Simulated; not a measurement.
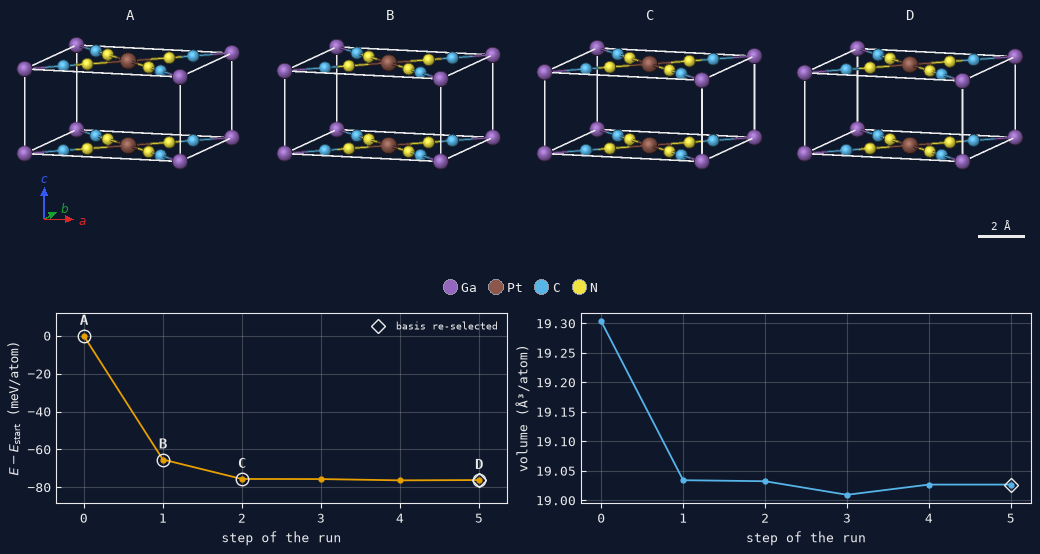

Frames of a relaxation of a crystal of GaPtC$_{4}$N$_{4}$ (a generated structure, set up in P4/mmm) (coarse preliminary run), marked on the history of the run. A ball-and-stick model of the cell of the calculation, seen slightly off an axis.

Level of theory: DFT PBE, scalar-relativistic, plane waves, PAW. (plane-wave cutoff 420 eV; k-point mesh 4 × 4 × 4; occupations gaussian; smearing width 0.1 eV; no spin polarisation; cell and atoms relaxed; force threshold 0.04 eV/Å; at most 70 steps)

Question: Describe the path.

Answer: The largest moves relative to the cell, 0.11 Å, are those of C atoms. By element the largest moves are C 0.11 Å, N 0.09 Å. Ga and Pt stay in place. Cell: a = b 7.175 → 7.290 Å (+1.6 %), c 3.750 → 3.581 Å (−4.5 %). Volume −1.4 %. Some distances before and after: C–Ga 1.896 → 2.036 Å, N–Pt 2.008 → 1.952 Å. The space group stays P4/mmm (No. 123). After 4 accepted moves (5 points after the start) the energy has fallen by 76.2 meV per atom. Largest force component: 1.9 eV/Å at the start, 0.0099 eV/Å at the end. Pressure: 2.33 GPa at the start and −0.03 GPa at the end. The SCF was repeated once at an unchanged geometry on a basis and grid sized afresh for the cell, which shifted the energy by 0.2 meV per atom at most. Energy changes below include the shifts from bases selected anew. From step 0 to 1: C atoms move most (0.07 Å), volume −1.4 %, energy −65.3 meV per atom. From step 1 to 2: C atoms move most (0.03 Å), energy −10.3 meV per atom. From step 2 to 5: energy −0.6 meV per atom.

Limits of the set-up: the k-point mesh may be coarse for a cell with partly filled bands.

Timing: the PBE cell relaxation behind this (10 atoms in its input) needed 66 s (wall time) on one thread of Arm Neoverse V1, with a peak memory of 0.49 GiB. Launch command: `dft run input.yaml --threads 1 --pin off --max-ram 2560MiB --backend cpu --events-out ev --progress --plain --runs-dir out`. The host was shared, and the program was a development build.
